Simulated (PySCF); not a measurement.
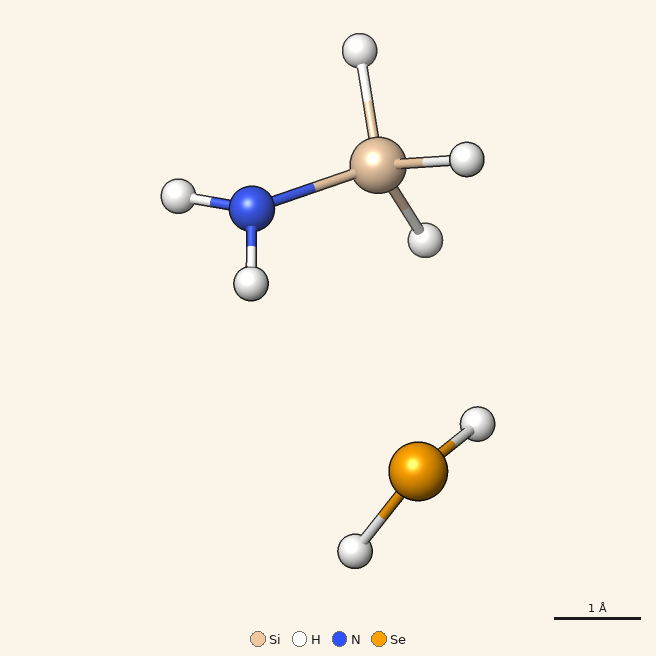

Rendered structure (ball-and-stick style). Every bond is drawn as one stick, whatever its order.

Computed geometry: PBE0-D4/def2-TZVP optimisation. No frequency run is at hand to confirm it as a minimum.

> Count the atoms of each element.

H7NSeSi, 10 atoms: 7 hydrogen, 1 nitrogen, 1 selenium and 1 silicon. Judged by distances it falls into 2 fragments: H5NSi, H2Se.

> How many bonds of each kind are drawn?

3 Si–H, 2 Se–H, 2 N–H, 1 N–Si. Sticks follow a distance rule.

Run time: a run of the PBE0-D4/def2-TZVP calculation behind this (10 atoms in its input) needed 6.1 min of wall time on 4 threads of Arm Neoverse V2. The host was shared with other jobs, which can slow a run.
